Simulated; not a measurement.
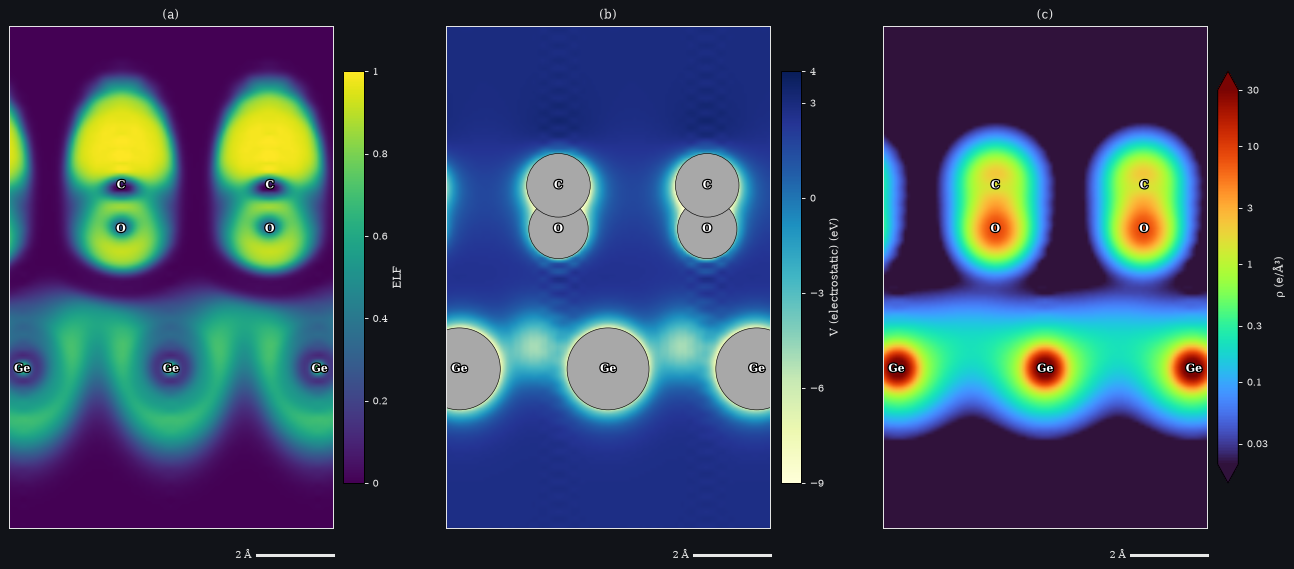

*SiGeCO (slab). (a) ELF; (b) electrostatic potential (local pseudopotential plus Hartree) felt by an electron; (c) valence charge density (pseudo) on the (11̄0) plane of the calculation cell, a cut from vacuum to vacuum. Grey discs cover the atomic cores in the potential map.*

Not relaxed (largest force 1.6 eV/Å); PAW files of the earlier set (soft_1).

Theory: DFT PBE+D3(BJ), scalar-relativistic, plane waves, PAW.

In a PAW calculation such maps are meaningful between the atoms, not at the nuclei.

```xyz
4
Lattice="3.9207 0.0000 0.0000 -1.9603 3.3954 0.0000 0.0000 0.0000 19.7380" Properties=species:S:1:pos:R:3 pbc="T T T"
Si    0.0000    2.2636    4.5881
Ge    1.9603    1.1318    3.9999
O     1.3069    0.0000    7.6880
C     1.3069    0.0000    8.8381
```

> Interpret the plot.

The plane passes through Ge, O and C nuclei. C–O (1.15 Å): ρ at the midpoint is about 4 e/Å³; the ELF peaks at about 0.85 between the atoms (inside overlapping PAW spheres, so only a guide) (a short, multiple covalent bond). The density dies away to nearly zero in the vacuum. The ELF also peaks beside O, away from the bonds: lone-pair regions. The features right at Ge lie inside the PAW spheres, where the map follows smoothed inner orbitals and isn't to be read closely.

Run time: the PBE+D3(BJ) single point behind this (4 atoms in its input) took 13 s (wall time) on one thread of Intel Xeon 6975P-C (Granite Rapids), with a peak memory of 0.56 GiB. Launch command: `dft run input.yaml --threads 1 --pin off --max-ram 3072MiB --backend cpu --events-out ev --progress --plain --runs-dir out`. The host was shared, and the program was a development build.
